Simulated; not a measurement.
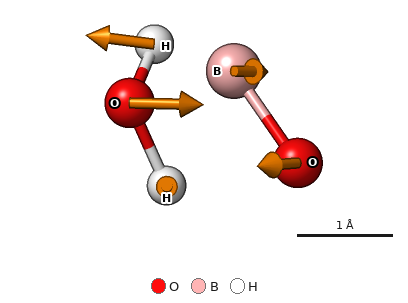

A relaxation of BH2O2 (multiplicity 2). The starting structure is drawn; orange arrows show the displacements, magnified 10 times. The two geometries are superimposed by the best rigid fit.

The picture is a ball-and-stick view, seen from a free direction.

Computed with UKS PBE0-D4/def2-TZVP. Settings: force threshold 0.005 eV/Å; at most 200 steps.

Question: What happened in the run?

Answer: The largest move after the best rigid fit is that of an O atom, 0.080 Å. Largest moves by element: O 0.080 Å, H 0.074 Å, B 0.054 Å. Near-neighbour distances that change, for instance: B–O 1.835 → 1.768 Å, H–O 0.985 → 0.970 Å, B–O 1.234 → 1.223 Å. Among the angles between lasting bonds that change: H–O–H 105.4° → 108.8°. The energy falls by 0.028 eV in 9 geometry steps. The largest force component goes from 1 to 0.0031 eV/Å.

Time and hardware: the PBE0-D4/def2-TZVP run behind this (5 atoms in its input) took 7 s on 2 threads of AMD EPYC 9B45. The host was shared, so the time is rough. The program was a development build.
